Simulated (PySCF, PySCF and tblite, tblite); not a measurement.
# C4H4FNOS: telling isomers apart by computed NMR, part 3 of 4

PySCF and tblite. Atoms count from 0. Earlier steps stand in the parts before.

## 14. Shieldings, isomer D, conformer 1: PBE0/pcSseg-1

The job: settings as JSON, then the geometry in Å.

```
{"job": {"xc": "PBE0", "basis": "pcSseg-1", "kind": "nmr", "pop": false}, "charge": 0, "multiplicity": 1}
C     -2.390746    -0.088820     0.010878
S     -1.224517     1.176014    -0.560627
C      0.247878     0.287692    -0.390192
N      0.302987    -0.947973     0.046497
O      1.605512    -1.328830     0.052138
C      2.370160    -0.323753    -0.383760
C      1.570681     0.736301    -0.682961
F      1.933443     1.928351    -1.145921
H     -2.313392    -0.958076    -0.633085
H     -2.149403    -0.356679     1.033780
H     -3.379745     0.353007    -0.051034
H      3.428341    -0.477920    -0.434166
```

Standard output:

```text
coarse grid: 11688 points
cycle   1  E = -782.0393785591  dE =  1.527e+00  |g| = 5.263e-01  |ddm| = 3.476e+00
cycle   2  E = -781.9817540172  dE =  5.762e-02  |g| = 7.742e-01  |ddm| = 9.158e-01
cycle   3  E = -782.0838709654  dE = -1.021e-01  |g| = 1.490e-01  |ddm| = 6.120e-01
cycle   4  E = -782.0875438818  dE = -3.673e-03  |g| = 7.313e-02  |ddm| = 1.562e-01
cycle   5  E = -782.0886081847  dE = -1.064e-03  |g| = 7.637e-03  |ddm| = 6.213e-02
cycle   6  E = -782.0886155048  dE = -7.320e-06  |g| = 4.135e-03  |ddm| = 9.469e-03
cycle   7  E = -782.0886193603  dE = -3.855e-06  |g| = 1.041e-03  |ddm| = 4.268e-03
final grid: 111872 points
cycle   8  E = -782.1532085493  dE = -1.745e-05  |g| = 1.286e-02  |ddm| = 2.838e-02
cycle   9  E = -782.1531508159  dE =  5.773e-05  |g| = 2.182e-02  |ddm| = 2.220e-02
cycle  10  E = -782.1532394428  dE = -8.863e-05  |g| = 2.424e-03  |ddm| = 1.461e-02
cycle  11  E = -782.1532407675  dE = -1.325e-06  |g| = 3.538e-04  |ddm| = 2.087e-03
cycle  12  E = -782.1532407912  dE = -2.371e-08  |g| = 1.706e-04  |ddm| = 4.929e-04
cycle  13  E = -782.1532407965  dE = -5.279e-09  |g| = 6.157e-05  |ddm| = 1.737e-04
cycle  14  E = -782.1532407972  dE = -7.221e-10  |g| = 2.442e-05  |ddm| = 5.962e-05
converged SCF energy = -782.1532407972

GIAO shielding tensors (ppm)
atom      isotropic    diamagn.    paramagn.     s11        s22        s33       span
  0 C      168.606     250.267     -81.661    161.522    161.602    182.694     21.172
  1 S      537.373    1055.798    -518.425    348.358    498.813    764.946    416.588
  2 C       29.234     260.574    -231.341    -53.366     18.272    122.795    176.160
  3 N     -124.243     323.269    -447.512   -324.456   -118.367     70.095    394.552
  4 O      -24.187     394.742    -418.929   -187.339    -89.396    204.175    391.514
  5 C       36.050     255.320    -219.270    -34.228     24.171    118.206    152.434
  6 C       28.912     251.839    -222.927    -23.390     41.982     68.142     91.532
  7 F      367.964     470.329    -102.364    315.671    321.605    466.617    150.946
  8 H       28.841      29.773      -0.931     23.701     26.509     36.314     12.613
  9 H       28.849      30.216      -1.367     23.713     26.500     36.333     12.620
 10 H       29.511      27.916       1.594     24.398     26.758     37.376     12.978
 11 H       23.255      28.710      -5.455     21.762     23.104     24.899      3.137
```

Run time: 13 s. Hardware: 1 thread of Intel Xeon 6975P-C, shared host.

Key values: HOMO -6.90 eV, LUMO -0.65 eV; dipole 0.07 D.

## 15. Averages, isomer D: properties at PBE0/pcSseg-1

The job: settings as JSON, then the geometry in Å.

```
{"job": {"study": "conf", "smiles": "CSc1nocc1F", "search": {"seed": 3575, "n_embed": 60, "ff_keep": 14, "window": 2.5, "nmax": 4, "temps": [250, 298.15, 350], "t_ref": 298.15, "order": 0.001}, "level": {"nmr": {"xc": "PBE0", "basis": "pcSseg-1"}}, "kind": "conf"}, "charge": 0, "multiplicity": 1}
C     -2.390746    -0.088820     0.010878
S     -1.224517     1.176014    -0.560627
C      0.247878     0.287692    -0.390192
N      0.302987    -0.947973     0.046497
O      1.605512    -1.328830     0.052138
C      2.370160    -0.323753    -0.383760
C      1.570681     0.736301    -0.682961
F      1.933443     1.928351    -1.145921
H     -2.313392    -0.958076    -0.633085
H     -2.149403    -0.356679     1.033780
H     -3.379745     0.353007    -0.051034
H      3.428341    -0.477920    -0.434166
```

Standard output:

```text
conformer  sym    E(xTB)   E(DFT)   G(298.15 K)  weight  dipole/D
    1     Cs      0.000    0.000    0.000   1.0000    0.070

mean shielding (ppm) by class
class atoms           250 K   298.15 K      350 K
  0 C  0            168.606    168.606    168.606
  1 S  1            537.372    537.372    537.372
  2 C  2             29.234     29.234     29.234
  3 N  3           -124.243   -124.243   -124.243
  4 O  4            -24.187    -24.187    -24.187
  5 C  5              36.05      36.05      36.05
  6 C  6             28.912     28.912     28.912
  7 F  7            367.964    367.964    367.964
  8 H  8,9,10        29.067     29.067     29.067
  9 H  11            23.255     23.255     23.255
```

The search (ETKDG and KDG, MMFF94s, GFN2-xTB) embedded 60 structures, kept 2 distinct ones after the force field and 2 after xTB; 1 was carried on (window 2.5 kcal/mol at the search's own energies). Energies: PBE0/pcSseg-1 with D3(BJ).

The conformers at 298 K:

```
no.  group  mirror pair  ΔE xTB  ΔE DFT    ΔG  weight (%)  μ (D)  C0–S1–C2–N3 (°)     A, B, C (GHz)
  1     Cs           no    0.00    0.00  0.00       100.0   0.07                0  2.98, 1.44, 0.98
```

Energies in kcal/mol. ΔG holds xTB vibrations and rotation, symmetry numbers and mirror pairs.

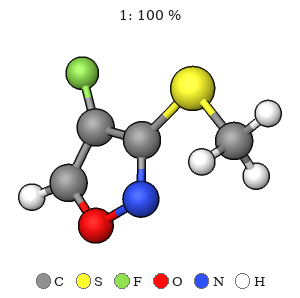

The one conformer.

Shifts against references run at the same level (1H TMS 31.72, 19F CFCl3 170.9, 15N NH3 267.7, 33S CS2 504, 13C TMS 186.9, 17O H2O 336.1 ppm of shielding), by class of atoms, at 298 K:

```
      atoms                                         environment  average
         C6                    aromatic carbon bearing fluorine    158.0
         C2                      aromatic carbon bearing sulfur    157.7
         C5                 aromatic CH next to the ring oxygen    150.9
         C0                           methyl carbon bonded to S     18.3
        H11  hydrogen on an aromatic CH next to the ring oxygen     8.46
H8, H9, H10             hydrogen on a methyl carbon bonded to S     2.65
         S1                                      sulfide sulfur      -34
         N3                  pyridine-type nitrogen of an azole    392.0
         O4                                aromatic ring oxygen    360.3
         F7                                       aryl fluorine   -197.0
```

## 16. GFN2-xTB relaxation, isomer E, conformer 1

The job: settings as JSON, then the geometry in Å.

```
{"job": {"xc": "GFN2-xTB", "basis": "xTB", "kind": "relax"}, "charge": 0, "multiplicity": 1}
C     -2.021600     0.616600    -0.435800
S     -0.987200    -0.728800    -1.016300
C      0.517100    -0.480300    -0.137200
C      1.649300    -1.285400    -0.265300
N      2.654800    -0.875300     0.524600
O      2.160200     0.252900     1.162200
C      0.884800     0.485400     0.762700
F      0.133900     1.502500     1.213300
H     -2.999400     0.545200    -0.925400
H     -1.593200     1.585600    -0.685900
H     -2.190900     0.556700     0.643600
H      1.793300    -2.175800    -0.866500
```

Standard output:

```text
step      E/eV     max force
  0    -693.96510    2.851
  1    -694.08754    1.027
  2    -694.11965    0.704
  3    -694.14739    0.399
  4    -694.15806    0.302
  5    -694.16500    0.241
  6    -694.16816    0.148
  7    -694.16988    0.144
  8    -694.17084    0.108
  9    -694.17152    0.060
 10    -694.17187    0.034
 11    -694.17187    0.034
 12    -694.17196    0.029
 13    -694.17209    0.028
 14    -694.17217    0.031
 15    -694.17230    0.035
 16    -694.17241    0.039
 17    -694.17251    0.029
 18    -694.17257    0.027
 19    -694.17261    0.015
 20    -694.17264    0.013
 21    -694.17266    0.013
 22    -694.17267    0.011
 23    -694.17267    0.009
 24    -694.17268    0.006
 25    -694.17268    0.005
 26    -694.17269    0.005
 27    -694.17269    0.004
```

Relaxing gained 0.208 eV and moved the atoms by 0.05 Å on average (rms).

GFN2-xTB relaxation, isomer E, conformer 2:

The job: settings as JSON, then the geometry in Å.

```
{"job": {"xc": "GFN2-xTB", "basis": "xTB", "kind": "relax"}, "charge": 0, "multiplicity": 1}
C     -2.114600     0.136800    -0.107200
S     -0.899500     0.970900     0.918500
C      0.591100     0.252200     0.345000
C      0.859100    -1.095800     0.102800
N      2.103800    -1.297200    -0.328900
O      2.666200    -0.026100    -0.387600
C      1.756100     0.895800     0.024900
F      1.985600     2.217900     0.107800
H     -1.891700     0.284100    -1.164800
H     -3.114000     0.562400     0.103800
H     -2.159700    -0.932900     0.110400
H      0.219000    -1.968700     0.249300
```

Standard output:

```text
step      E/eV     max force
  0    -693.87901    2.608
  1    -694.00474    0.955
  2    -694.04537    0.689
  3    -694.07669    0.409
  4    -694.08737    0.285
  5    -694.09378    0.215
  6    -694.09680    0.142
  7    -694.09884    0.139
  8    -694.10011    0.109
  9    -694.10101    0.069
 10    -694.10149    0.047
 11    -694.10172    0.055
 12    -694.10190    0.051
 13    -694.10210    0.043
 14    -694.10229    0.043
 15    -694.10248    0.052
 16    -694.10272    0.055
 17    -694.10303    0.053
 18    -694.10337    0.051
 19    -694.10368    0.050
 20    -694.10398    0.052
 21    -694.10441    0.071
 22    -694.10511    0.092
 23    -694.10613    0.111
 24    -694.10733    0.099
 25    -694.10840    0.078
 26    -694.10924    0.086
 27    -694.11016    0.105
 28    -694.11153    0.125
 29    -694.11341    0.154
 30    -694.11591    0.188
 31    -694.11911    0.175
 32    -694.12235    0.150
 33    -694.12102    0.309
 34    -694.12526    0.103
 35    -694.12608    0.071
 36    -694.12738    0.123
 37    -694.12825    0.144
 38    -694.12944    0.120
 39    -694.13040    0.073
 40    -694.13120    0.072
 41    -694.13216    0.103
 42    -694.13369    0.149
 43    -694.13545    0.206
 44    -694.11459    0.559
 45    -694.13743    0.108
 46    -694.13850    0.111
 47    -694.14124    0.226
 48    -694.14264    0.089
 49    -694.14370    0.075
 50    -694.14532    0.056
 51    -694.14561    0.051
 52    -694.14616    0.054
 53    -694.14641    0.044
 54    -694.14655    0.038
 55    -694.14655    0.038
 56    -694.14661    0.030
 57    -694.14682    0.022
 58    -694.14686    0.025
 59    -694.14694    0.031
 60    -694.14702    0.034
 61    -694.14711    0.031
 62    -694.14717    0.025
 63    -694.14721    0.019
 64    -694.14725    0.016
 65    -694.14729    0.016
 66    -694.14731    0.014
 67    -694.14733    0.013
 68    -694.14736    0.013
 69    -694.14738    0.019
 70    -694.14741    0.017
 71    -694.14744    0.015
 72    -694.14746    0.015
 73    -694.14749    0.016
 74    -694.14752    0.016
 75    -694.14755    0.016
 76    -694.14759    0.016
 77    -694.14761    0.013
 78    -694.14763    0.010
 79    -694.14764    0.010
 80    -694.14765    0.008
 81    -694.14766    0.007
 82    -694.14767    0.007
 83    -694.14767    0.006
 84    -694.14768    0.006
 85    -694.14768    0.006
 86    -694.14769    0.006
 87    -694.14769    0.007
 88    -694.14770    0.011
 89    -694.14772    0.014
 90    -694.14774    0.013
 91    -694.14776    0.010
 92    -694.14778    0.008
 93    -694.14779    0.007
 94    -694.14779    0.004
 95    -694.14779    0.002
```

Relaxing gained 0.269 eV and moved the atoms by 0.48 Å on average (rms).

## 17. Shieldings, isomer E, conformer 1: PBE0/pcSseg-1

The job: settings as JSON, then the geometry in Å.

```
{"job": {"xc": "PBE0", "basis": "pcSseg-1", "kind": "nmr", "pop": false}, "charge": 0, "multiplicity": 1}
C     -2.029822     0.625858    -0.429863
S     -1.006914    -0.746789    -1.036273
C      0.480008    -0.483326    -0.161895
C      1.652506    -1.285279    -0.249981
N      2.594911    -0.834810     0.522346
O      2.122347     0.262048     1.153800
C      0.865453     0.467492     0.744322
F      0.238317     1.509770     1.263819
H     -2.985588     0.527498    -0.934608
H     -1.567739     1.573508    -0.688194
H     -2.164747     0.539754     0.643775
H      1.802467    -2.156409    -0.853275
```

Standard output:

```text
coarse grid: 11688 points
cycle   1  E = -782.0217595547  dE =  1.558e+00  |g| = 5.921e-01  |ddm| = 3.571e+00
cycle   2  E = -781.9545311163  dE =  6.723e-02  |g| = 8.534e-01  |ddm| = 1.021e+00
cycle   3  E = -782.0870843847  dE = -1.326e-01  |g| = 1.060e-01  |ddm| = 6.372e-01
cycle   4  E = -782.0883974729  dE = -1.313e-03  |g| = 7.304e-02  |ddm| = 1.309e-01
cycle   5  E = -782.0895407965  dE = -1.143e-03  |g| = 9.514e-03  |ddm| = 6.905e-02
cycle   6  E = -782.0895541672  dE = -1.337e-05  |g| = 5.358e-03  |ddm| = 1.168e-02
cycle   7  E = -782.0895608399  dE = -6.673e-06  |g| = 1.303e-03  |ddm| = 5.569e-03
final grid: 111872 points
cycle   8  E = -782.1542401285  dE = -2.524e-05  |g| = 1.063e-02  |ddm| = 2.912e-02
cycle   9  E = -782.1542140718  dE =  2.606e-05  |g| = 1.599e-02  |ddm| = 1.877e-02
cycle  10  E = -782.1542621809  dE = -4.811e-05  |g| = 1.704e-03  |ddm| = 1.125e-02
cycle  11  E = -782.1542627495  dE = -5.686e-07  |g| = 3.574e-04  |ddm| = 1.559e-03
cycle  12  E = -782.1542627739  dE = -2.436e-08  |g| = 1.590e-04  |ddm| = 4.447e-04
cycle  13  E = -782.1542627794  dE = -5.502e-09  |g| = 4.026e-05  |ddm| = 1.509e-04
cycle  14  E = -782.1542627797  dE = -3.233e-10  |g| = 1.816e-05  |ddm| = 5.082e-05
converged SCF energy = -782.1542627797

GIAO shielding tensors (ppm)
atom      isotropic    diamagn.    paramagn.     s11        s22        s33       span
  0 C      168.726     251.082     -82.357    156.904    165.173    184.100     27.197
  1 S      553.363    1055.386    -502.022    422.196    483.762    754.132    331.937
  2 C       88.159     263.839    -175.681     49.839     66.708    147.929     98.090
  3 C       32.552     246.102    -213.551    -68.913     44.725    121.843    190.756
  4 N     -127.326     316.483    -443.809   -366.344    -86.542     70.908    437.253
  5 O      -43.030     398.876    -441.906   -145.409   -108.878    125.196    270.605
  6 C        7.860     249.144    -241.284    -59.518     34.477     48.622    108.140
  7 F      296.862     474.027    -177.165    208.794    300.286    381.505    172.711
  8 H       29.621      28.363       1.258     24.504     26.584     37.776     13.272
  9 H       28.877      30.585      -1.708     24.300     26.918     35.415     11.115
 10 H       28.887      30.591      -1.705     24.325     26.914     35.420     11.095
 11 H       23.753      28.717      -4.964     21.913     21.929     27.415      5.502
```

It took 13 s on 1 thread of Intel Xeon 6975P-C, shared host.

In short: HOMO -6.56 eV, LUMO -0.52 eV; dipole 2.91 D.

## 18. Shieldings, isomer E, conformer 2: PBE0/pcSseg-1

The job: settings as JSON, then the geometry in Å.

```
{"job": {"xc": "PBE0", "basis": "pcSseg-1", "kind": "nmr", "pop": false}, "charge": 0, "multiplicity": 1}
C     -2.151711     0.007879     0.018204
S     -0.925039     1.320071     0.294735
C      0.550535     0.409134     0.082462
C      0.769604    -0.954620    -0.246145
N      2.040894    -1.227630    -0.306460
O      2.723282    -0.095493    -0.030794
C      1.835760     0.873780     0.199689
F      2.307732     2.068857     0.489068
H     -2.052720    -0.383024    -0.989782
H     -3.121777     0.479411     0.138636
H     -2.025554    -0.775001     0.759700
H      0.050192    -1.724050    -0.435341
```

Standard output:

```text
coarse grid: 11688 points
cycle   1  E = -782.0214908115  dE =  1.564e+00  |g| = 5.904e-01  |ddm| = 3.572e+00
cycle   2  E = -781.9559682563  dE =  6.552e-02  |g| = 8.504e-01  |ddm| = 1.010e+00
cycle   3  E = -782.0861010994  dE = -1.301e-01  |g| = 1.111e-01  |ddm| = 6.274e-01
cycle   4  E = -782.0876857832  dE = -1.585e-03  |g| = 7.449e-02  |ddm| = 1.473e-01
cycle   5  E = -782.0888768378  dE = -1.191e-03  |g| = 9.715e-03  |ddm| = 6.928e-02
cycle   6  E = -782.0888945718  dE = -1.773e-05  |g| = 4.103e-03  |ddm| = 1.381e-02
cycle   7  E = -782.0888978843  dE = -3.312e-06  |g| = 1.642e-03  |ddm| = 4.785e-03
final grid: 111872 points
cycle   8  E = -782.1537674817  dE = -2.985e-05  |g| = 1.006e-02  |ddm| = 3.003e-02
cycle   9  E = -782.1537452277  dE =  2.225e-05  |g| = 1.496e-02  |ddm| = 1.734e-02
cycle  10  E = -782.1537872008  dE = -4.197e-05  |g| = 1.899e-03  |ddm| = 1.053e-02
cycle  11  E = -782.1537879520  dE = -7.513e-07  |g| = 3.012e-04  |ddm| = 1.723e-03
cycle  12  E = -782.1537879687  dE = -1.664e-08  |g| = 1.515e-04  |ddm| = 3.392e-04
cycle  13  E = -782.1537879731  dE = -4.399e-09  |g| = 4.185e-05  |ddm| = 1.433e-04
cycle  14  E = -782.1537879734  dE = -3.693e-10  |g| = 1.922e-05  |ddm| = 6.044e-05
converged SCF energy = -782.1537879734

GIAO shielding tensors (ppm)
atom      isotropic    diamagn.    paramagn.     s11        s22        s33       span
  0 C      167.662     251.031     -83.369    155.466    162.451    185.069     29.602
  1 S      561.795    1054.754    -492.960    419.072    491.467    774.845    355.772
  2 C       87.267     263.164    -175.897     44.429     71.998    145.375    100.946
  3 C       35.170     248.836    -213.666    -72.039     49.469    128.079    200.118
  4 N     -128.207     318.862    -447.069   -367.769    -86.180     69.328    437.098
  5 O      -45.584     397.815    -443.399   -149.500   -118.396    131.145    280.646
  6 C        9.541     250.362    -240.820    -56.076     33.225     51.475    107.551
  7 F      284.987     469.703    -184.716    185.461    284.831    384.668    199.207
  8 H       29.188      30.244      -1.056     24.379     26.829     36.354     11.975
  9 H       29.399      28.099       1.300     24.253     26.430     37.513     13.260
 10 H       29.219      30.253      -1.034     24.427     26.862     36.367     11.940
 11 H       23.802      31.201      -7.399     21.337     21.635     28.435      7.098
```

It took 13 s on 1 thread of Intel Xeon 6975P-C, shared host.

This run: HOMO -6.54 eV, LUMO -0.58 eV; dipole 3.48 D.

## 19. Averages, isomer E: properties at PBE0/pcSseg-1

The job: settings as JSON, then the geometry in Å.

```
{"job": {"study": "conf", "smiles": "CSc1cnoc1F", "search": {"seed": 3575, "n_embed": 60, "ff_keep": 14, "window": 2.5, "nmax": 4, "temps": [250, 298.15, 350], "t_ref": 298.15, "order": 0.001}, "level": {"nmr": {"xc": "PBE0", "basis": "pcSseg-1"}}, "kind": "conf"}, "charge": 0, "multiplicity": 1}
C     -2.029822     0.625858    -0.429863
S     -1.006914    -0.746789    -1.036273
C      0.480008    -0.483326    -0.161895
C      1.652506    -1.285279    -0.249981
N      2.594911    -0.834810     0.522346
O      2.122347     0.262048     1.153800
C      0.865453     0.467492     0.744322
F      0.238317     1.509770     1.263819
H     -2.985588     0.527498    -0.934608
H     -1.567739     1.573508    -0.688194
H     -2.164747     0.539754     0.643775
H      1.802467    -2.156409    -0.853275
```

Standard output:

```text
conformer  sym    E(xTB)   E(DFT)   G(298.15 K)  weight  dipole/D
    1     Cs      0.000    0.000    0.000   0.6307    2.914
    2     Cs      0.574    0.295    0.317   0.3693    3.483

mean shielding (ppm) by class
class atoms           250 K   298.15 K      350 K
  0 C  0            168.358    168.333    168.313
  1 S  1            556.273    556.477    556.637
  2 C  2             87.851     87.829     87.813
  3 C  3             33.455     33.518     33.568
  4 N  4            -127.63   -127.651   -127.668
  5 O  5            -43.911    -43.973    -44.022
  6 C  6               8.44      8.481      8.513
  7 F  7            292.764    292.476    292.252
  8 H  8,9,10        29.177      29.18     29.183
  9 H  11             23.77     23.771     23.772
```

The search (ETKDG and KDG, MMFF94s, GFN2-xTB) embedded 60 structures, kept 2 distinct ones after the force field and 2 after xTB; 2 were carried on (window 2.5 kcal/mol at the search's own energies). Energies: PBE0/pcSseg-1 with D3(BJ).

Conformer by conformer (298 K):

```
no.  group  mirror pair  ΔE xTB  ΔE DFT    ΔG  weight (%)  μ (D)  C0–S1–C2–C3 (°)     A, B, C (GHz)
  1     Cs           no    0.00    0.00  0.00        63.1   2.91              180  3.09, 1.47, 1.00
  2     Cs           no    0.57    0.29  0.32        36.9   3.48                2  3.12, 1.36, 0.95
```

Energies in kcal/mol. ΔG holds xTB vibrations and rotation, symmetry numbers and mirror pairs.

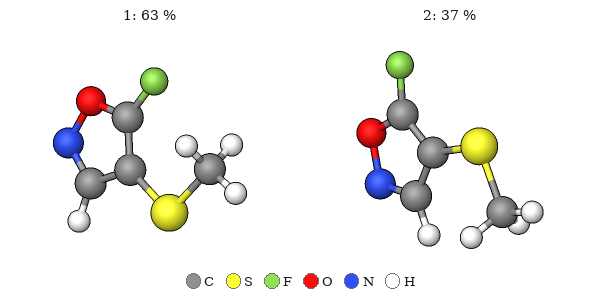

Conformers, most populated first.

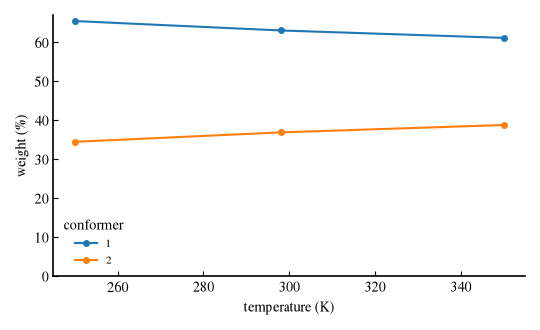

Weights against temperature.

How the weights hang on the way they are made:

```
                                  scheme    1   2  mean μ (D)
                         DFT free energy   63  37        3.12
            DFT energy, symmetry counted   62  38        3.13
                        DFT energy alone   62  38        3.13
            xTB energy, symmetry counted   72  28        3.07
                         xTB free energy   73  27        3.07
                   lowest conformer only  100   0        2.91
                           equal weights   50  50        3.20
conformers found from three starts alone  100   0        2.91
```

Shifts against references run at the same level (1H TMS 31.72, 19F CFCl3 170.9, 15N NH3 267.7, 33S CS2 504, 13C TMS 186.9, 17O H2O 336.1 ppm of shielding), by class of atoms, at 298 K:

```
      atoms                                         environment   no. 1   no. 2  average
         C6                    aromatic carbon bearing fluorine   179.1   177.4    178.4
         C3                 aromatic CH next to a ring nitrogen   154.4   151.8    153.4
         C2                      aromatic carbon bearing sulfur    98.8    99.7     99.1
         C0                           methyl carbon bonded to S    18.2    19.3     18.6
        H11  hydrogen on an aromatic CH next to a ring nitrogen    7.96    7.91     7.95
H8, H9, H10             hydrogen on a methyl carbon bonded to S    2.59    2.45     2.54
         S1                                      sulfide sulfur     -50     -58      -53
         N4                  pyridine-type nitrogen of an azole   395.1   395.9    395.4
         O5                                aromatic ring oxygen   379.1   381.7    380.1
         F7                                       aryl fluorine  -125.9  -114.0   -121.5
```

Effective distances for nuclear Overhauser effects, ⟨r⁻⁶⟩^(−1/6) over all pairs of two classes (Å): H8···H11 3.20.

[end of part 3 of 4]
